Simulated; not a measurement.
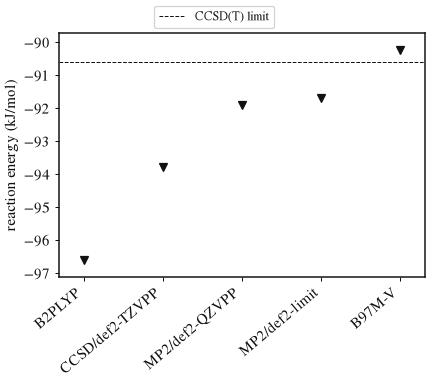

Electronic reaction energy of C₂H₈BFSi (BC(C)(F)[SiH3]) + H₂S (S) → BH₃S (BS) + C₂H₇FSi (CC(F)[SiH3]) (SMILES in brackets) at several levels (functionals in def2-TZVPP unless a basis is named), isolated molecules at PBE0-D4 triple-zeta geometries, minima by their frequencies, no zero-point or thermal terms. The line is frozen-core CCSD(T) at the basis limit (MP2 extrapolated from triple and quadruple zeta, plus CCSD(T) less MP2 in a smaller set). B2PLYP holds a correlation term that converges slowly with the basis, so part of the distance to the limit is basis error. No dispersion term is added to B2PLYP. The distance of CCSD/def2-TZVPP and MP2/def2-QZVPP to the limit includes basis error.

### Which level comes closest to the line (CCSD(T) limit), and which misses most?

Closest B97M-V (−90.2 kJ/mol), against −90.6 kJ/mol; farthest B2PLYP (−96.6 kJ/mol).

### What do zero-point energy and temperature add?

Zero-point change 12.4 kJ/mol; at 298.15 K and 1 bar the CCSD(T) limit plus thermal terms gives an enthalpy of reaction of −81.1 and a free energy of −84.2 kJ/mol (harmonic PBE0-D4 modes, ideal gas).
